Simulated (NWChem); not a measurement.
# TiO2 (titanium dioxide) at 4 levels

We compute a comparison of 4 runs (HF/STO-3G, HF/3-21G, B3LYP/6-31G*) of TiO2 (titanium dioxide). 

The calculation is run with NWChem 7.3.0.

2 further runs of the same task are left out: 2 that didn't finish.

## (1) The structure to begin with

TiO2: 3 atoms, total charge 0, spin state singlet. SMILES: `[O]=[Ti]=[O]`. The shape is that of a PBE0-D4/def2-TZVP optimisation.

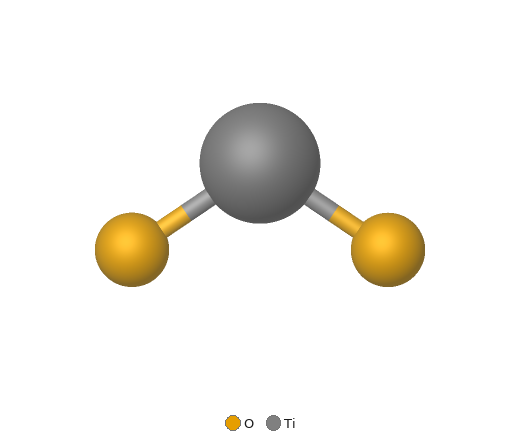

The structure, seen from a chosen angle (oxygen amber, titanium grey).

## (2) Energy and gradient at HF/STO-3G (run 1)

run.py reads:

```python
from ase import Atoms
from ase.calculators.nwchem import NWChem

system = Atoms('OTiO', positions=[
    [0.921000, 0.928800, 0.444600],
    [0.135000, -0.492000, 0.331600],
    [-1.056100, -0.436800, -0.776200],
])

calc = NWChem(
    label='struct',
    theory='scf',
    memory='2200 mb',
    basis='STO-3G',
    basispar='spherical bse',
    scf={'nopen': '0', 'rhf': None, 'thresh': '1e-08', 'maxiter': '80'},
)
system.calc = calc

forces = system.get_forces()
print(f"energy = {system.get_potential_energy():.6f} eV")
print("forces (eV/A):")
for s, f in zip(system.symbols, forces):
    print(f"{s:2s} {f[0]:10.5f} {f[1]:10.5f} {f[2]:10.5f}")
print("dipole (e A):", system.get_dipole_moment().round(4))
```

Command:

```console
$ export ASE_NWCHEM_COMMAND="nwchem PREFIX.nwi > PREFIX.nwo"
$ python run.py
```

Output:

```text
energy = -26869.953900 eV
forces (eV/A):
O     0.20080   -0.34576    0.32946
Ti   -0.21968    0.81432   -0.54533
O     0.01887   -0.46856    0.21592
dipole (e A): [ 0.3028 -1.1032  0.7435]
```

The calculator wrote struct.nwi:

```
title "struct"

permanent_dir struct

scratch_dir struct

start struct

geometry units angstrom nocenter noautosym noautoz
  O  9.2100000000000004e-01 9.2879999999999996e-01 4.4460000000000000e-01
  Ti 1.3500000000000001e-01 -4.9199999999999999e-01 3.3160000000000001e-01
  O  -1.0561000000000000e+00 -4.3680000000000002e-01 -7.7620000000000000e-01
end

memory 2200 mb

basis spherical bse noprint
   * library STO-3G
end

scf
  nopen 0
  rhf
  thresh 1e-08
  maxiter 80
end

task scf gradient
```

struct.nwo:

```text
Northwest Computational Chemistry Package (NWChem) 7.3.0
             --------------------------------------------------------

           Job information
           ---------------

    nwchem branch   = 7.3.0
    use scalapack   = T
    input           = struct.nwi
    prefix          = struct.
    data base       = struct/struct.db
    status          = startup
    nproc           =        1

           Memory information
           ------------------

    heap     =     72089596 doubles =      550.0 Mbytes
    stack    =     72089601 doubles =      550.0 Mbytes
    global   =    144179200 doubles =     1100.0 Mbytes (distinct from heap & stack)
    total    =    288358397 doubles =     2200.0 Mbytes
    verify   = yes
    hardfail = no

           Directory information
           ---------------------

  0 permanent = struct
  0 scratch   = struct

                                NWChem Input Module
                                -------------------

                                      struct
                                      ------

[... 91 lines left out ...]
 Total energy =    -986.783660
[... 1 line left out ...]
 2-e energy   =     494.156093
[... 8 lines left out ...]
 Convergence threshold     :          1.000E-08
[... 14 lines left out ...]
       Final RHF  results
[... 3 lines left out ...]
      One-electron energy =  -1609.538502757750
[... 1 line left out ...]
 Nuclear repulsion energy =    127.009928209759
[... 36 lines left out ...]
                       ROHF Final Molecular Orbital Analysis
[... 181 lines left out ...]
     L   x y z        total         open         nuclear
     -   - - -        -----         ----         -------
     0   0 0 0     -0.000000      0.000000     38.000000

     1   1 0 0      0.572147      0.000000      3.570070
[... 8 lines of this table left out ...]
     2   0 0 2    -16.429530      0.000000     31.497977

                              NWChem Gradients Module
                              -----------------------

                                      struct

  wavefunction    =   RHF

                         RHF ENERGY GRADIENTS

    atom               coordinates                        gradient
                 x          y          z           x          y          z
   1 O       1.740438   1.755177   0.840172   -0.003905   0.006724  -0.006407
   2 Ti      0.255113  -0.929745   0.626633    0.004272  -0.015836   0.010605
   3 O      -1.995740  -0.825432  -1.466805   -0.000367   0.009112  -0.004199

                 ----------------------------------------
                 |  Time  |  1-e(secs)   |  2-e(secs)   |
                 ----------------------------------------
                 |  CPU   |       0.00   |       0.29   |
                 ----------------------------------------
                 |  WALL  |       0.00   |       0.29   |
                 ----------------------------------------

 Task  times  cpu:        2.6s     wall:        2.6s
 Total times  cpu:        2.6s     wall:        2.6s
```

Wall time 3.9 s (1 thread of Intel Xeon Platinum 8375C at 2.90GHz (Ice Lake), shared host); peak memory 0.1 GiB.

## (3) Energy and gradient at HF/3-21G (run 2)

test.xyz reads:

```xyz
3
O2Ti
O      0.921000     0.928800     0.444600
Ti     0.135000    -0.492000     0.331600
O     -1.056100    -0.436800    -0.776200
```

run.py reads:

```python
from ase.io import read
from ase.calculators.nwchem import NWChem

atoms = read('test.xyz')

calc = NWChem(
    label='test',
    theory='scf',
    memory='2200 mb',
    basis='3-21G',
    basispar='spherical bse',
    scf={'nopen': '0', 'rhf': None, 'thresh': '1e-08', 'maxiter': '80'},
)
atoms.calc = calc

forces = atoms.get_forces()
print(f"energy = {atoms.get_potential_energy():.6f} eV")
print("forces (eV/A):")
for s, f in zip(atoms.symbols, forces):
    print(f"{s:2s} {f[0]:10.5f} {f[1]:10.5f} {f[2]:10.5f}")
print("dipole (e A):", atoms.get_dipole_moment().round(4))
```

Command:

```console
$ export ASE_NWCHEM_COMMAND="nwchem PREFIX.nwi > PREFIX.nwo"
$ python run.py
```

Output:

```text
energy = -27024.369246 eV
forces (eV/A):
O    -0.67651   -1.41426   -0.01610
Ti   -0.43421    1.59208   -1.07050
O     1.11067   -0.17777    1.08660
dipole (e A): [ 0.3593 -1.3093  0.8824]
```

The calculator wrote test.nwi:

```
title "test"

permanent_dir test

scratch_dir test

start test

geometry units angstrom nocenter noautosym noautoz
  O  9.2100000000000004e-01 9.2879999999999996e-01 4.4460000000000000e-01
  Ti 1.3500000000000001e-01 -4.9199999999999999e-01 3.3160000000000001e-01
  O  -1.0561000000000000e+00 -4.3680000000000002e-01 -7.7620000000000000e-01
end

memory 2200 mb

basis spherical bse noprint
   * library 3-21G
end

scf
  nopen 0
  rhf
  thresh 1e-08
  maxiter 80
end

task scf gradient
```

test.nwo:

```text
Northwest Computational Chemistry Package (NWChem) 7.3.0
             --------------------------------------------------------

           Job information
           ---------------

    nwchem branch   = 7.3.0
    use scalapack   = T
    input           = test.nwi
    prefix          = test.
    data base       = test/test.db
    status          = startup
    nproc           =        1

           Memory information
           ------------------

    heap     =     72089596 doubles =      550.0 Mbytes
    stack    =     72089601 doubles =      550.0 Mbytes
    global   =    144179200 doubles =     1100.0 Mbytes (distinct from heap & stack)
    total    =    288358397 doubles =     2200.0 Mbytes
    verify   = yes
    hardfail = no

           Directory information
           ---------------------

  0 permanent = test
  0 scratch   = test

                                NWChem Input Module
                                -------------------

                                       test
                                       ----

[... 91 lines left out ...]
 Total energy =    -992.469991
[... 1 line left out ...]
 2-e energy   =     496.385128
[... 8 lines left out ...]
 Convergence threshold     :          1.000E-08
[... 12 lines left out ...]
       Final RHF  results
[... 3 lines left out ...]
      One-electron energy =  -1617.263384133151
[... 1 line left out ...]
 Nuclear repulsion energy =    127.009928209759
[... 37 lines left out ...]
                       ROHF Final Molecular Orbital Analysis
[... 213 lines left out ...]
     L   x y z        total         open         nuclear
     -   - - -        -----         ----         -------
     0   0 0 0     -0.000000      0.000000     38.000000

     1   1 0 0      0.678937      0.000000      3.570070
[... 8 lines of this table left out ...]
     2   0 0 2    -18.123519      0.000000     31.497977

                              NWChem Gradients Module
                              -----------------------

                                       test

  wavefunction    =   RHF

                         RHF ENERGY GRADIENTS

    atom               coordinates                        gradient
                 x          y          z           x          y          z
   1 O       1.740438   1.755177   0.840172    0.013156   0.027503   0.000313
   2 Ti      0.255113  -0.929745   0.626633    0.008444  -0.030961   0.020818
   3 O      -1.995740  -0.825432  -1.466805   -0.021599   0.003457  -0.021131

                 ----------------------------------------
                 |  Time  |  1-e(secs)   |  2-e(secs)   |
                 ----------------------------------------
                 |  CPU   |       0.00   |       0.34   |
                 ----------------------------------------
                 |  WALL  |       0.00   |       0.34   |
                 ----------------------------------------

 Task  times  cpu:        3.0s     wall:        3.0s
 Total times  cpu:        3.1s     wall:        3.1s
```

Run time: 4.2 s. Hardware: 1 thread of Intel Xeon Platinum 8375C at 2.90GHz (Ice Lake), shared host; peak memory 0.1 GiB.

Run 3 isn't shown in full; the table further down has it.

## (4) Energy and forces at B3LYP/6-31G(d) (Cartesian functions) (run 4)

o2ti.nw reads:

```
start o2ti
title "O2Ti"
memory stack 880 mb heap 220 mb global 1100 mb

geometry noautosym nocenter noautoz
O        0.921000       0.928800       0.444600
Ti       0.135000      -0.492000       0.331600
O       -1.056100      -0.436800      -0.776200
end

basis cartesian
* library 6-31G*
end

dft
xc b3lyp
grid xfine
convergence energy 1e-08
maxiter 100
mulliken
end

task dft gradient
```

Command:

```console
$ nwchem o2ti.nw > o2ti.out
```

Output:

```text
[...]
          Wavefunction type:  closed shell.
          No. of atoms     :     3
          No. of electrons :    38
[...]
          Charge           :     0
          Spin multiplicity:     1
[...]
          AO basis - number of functions:    69
[...]
              XC Information
              --------------
                         B3LYP Method XC Potential
                     Hartree-Fock (Exact) Exchange  0.200
                        Slater Exchange Functional  0.800 local
                    Becke 1988 Exchange Functional  0.720 non-local
              Lee-Yang-Parr Correlation Functional  0.810
                  VWN I RPA Correlation Functional  0.190 local
[...]
 d= 0,ls=0.0,diis     1   -999.0817381779 -1.13D+03  1.35D-01  6.20D+00     1.9
[...]
 d= 0,ls=0.5,diis    30   -999.9005826514 -9.40D-09  2.06D-06  3.99D-08    41.0
         Total DFT energy =     -999.900582656676
      One electron energy =    -1625.961357009561
           Coulomb energy =      558.373292547484
    Exchange-Corr. energy =      -59.322446404358
 Nuclear repulsion energy =      127.009928209759
[...]
      Total Density - Mulliken Population Analysis
     ---------------------------------------------
    Atom       Charge   Shell Charges
 -----------   ------   -------------------------------------------------------
    1 O    8     8.58   1.99  0.93  2.80  1.05  1.81  0.00
    2 Ti  22    20.84   2.00  2.00  5.99  2.02  6.04  0.02  0.26  0.02  0.08  1.24  1.19 -0.02
    3 O    8     8.58   1.99  0.93  2.80  1.05  1.81  0.00
[...]
  wavefunction    = closed shell
                         DFT ENERGY GRADIENTS
    atom               coordinates                        gradient
                 x          y          z           x          y          z
   1 O       1.740438   1.755177   0.840172   -0.001844  -0.005532   0.000667
   2 Ti      0.255113  -0.929745   0.626633   -0.002016   0.007162  -0.004873
   3 O      -1.995740  -0.825432  -1.466805    0.003861  -0.001629   0.004206
[...]
```

It took 47 s on 1 thread of Intel Xeon Platinum 8375C at 2.90GHz (Ice Lake), shared host; peak memory 0.13 GiB.

## (5) All runs side by side

| run | level | iteration cap | module | energy (Eh) | dipole moment (D) | HOMO energy (eV) | LUMO energy (eV) | wall time |
| --- | --- | --- | --- | --- | --- | --- | --- | --- |
| 1 | HF/STO-3G | 80 | scf | -987.452601 | 6.55 | -6.47 | 3.17 | 3.9 s |
| 2 | HF/3-21G | 80 | scf | -993.127260 | 7.78 | -10.23 | -0.82 | 4.2 s |
| 3 | B3LYP/6-31G* (spherical functions) | 100 | dft | -999.892739 | 6.57 | -6.50 | -3.00 | 90 s |
| 4 | B3LYP/6-31G* (Cartesian functions) | 100 | dft | -999.900583 | 6.58 | -6.50 | -3.01 | 47 s |

## (6) Summary of results

| quantity | value |
| --- | --- |
| run 4: total energy | -999.90058 Eh |
| run 4: dipole moment | 6.58 D |
| run 4: HOMO energy | -6.50 eV |
| run 4: LUMO energy | -3.01 eV |
| run 4: HOMO–LUMO gap | 3.49 eV |
| run 4: largest force on an atom | 0.457 eV/Å |

The dipole moment (its size) runs from 6.55 D (HF/STO-3G) to 7.78 D (HF/3-21G). The HOMO–LUMO gap runs from 3.49 eV (B3LYP/6-31G*) to 9.64 eV (HF/STO-3G). The two ends differ in method and basis. In run 1 the basis is minimal, so the values are rough. All runs together took 2.4 min, the longest 90 s.
